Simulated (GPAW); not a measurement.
# Polarising 1T-GeSe2 monolayer with a field along the normal

The dipole of the cell at several fields, atoms fixed. What does the strongest field give, and what length does the slope stand for?

Set-up. GPAW 26.7.0, plane waves (400 eV), PAW setups, PBE, 12×12 mesh, a dipole layer in the vacuum; geometry relaxed without an applied field with GPAW. The cell's area is 11.38 Å², and e/ε0 = 180.95 V Å.

Results, with one row withheld:

| field (V/Å) | dipole (e Å) |
| --- | --- |
| −0.2 | −0.0663 |
| −0.1 | −0.0331 |
| −0.05 | −0.0166 |
| 0.05 | 0.0166 |
| 0.1 | 0.0331 |
| 0.2 | 0.0663 |
| 0.3 | ? |

**Question.** What is the dipole at 0.3 V/Å?

**Working.** A line through the 6 points has the slope α = 0.331 e Å per V/Å and the intercept p₀ = 0.0000 e Å (r.m.s. residual 3.1e−05). At 0.3 V/Å it gives p = 0.0000 + 0.331 × 0.3 = 0.0994 e Å; the run gives 0.0995 e Å, so the response stays linear to 0.0 % of the induced part. Dividing by ε0 and the area: α/(ε0 A) = 0.331 × 180.95 / 11.38 = 5.27 Å, against 3.03 Å between the outer nuclei.

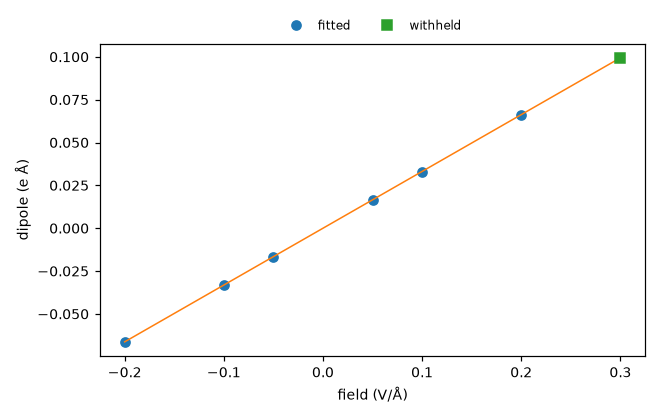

The line and the withheld run.

**Limits.** This is the electronic response alone; ions that move would add to it in polar layers. No run was spin-polarised, so magnetic states weren't tested.

Wall times in the study that this comes from, which may hold more runs than are used here (GPAW, PBE, GeSe2, 3 atoms, k-mesh 12×12), all on 1 thread of Intel Xeon Platinum 8488C (Sapphire Rapids), shared host:

| run | cutoff | runs | wall time |
| --- | --- | --- | --- |
| relaxation | 600 eV | 1 | 3.9 min |
| whole script | 400 eV | 8 | 18 to 75 s each |
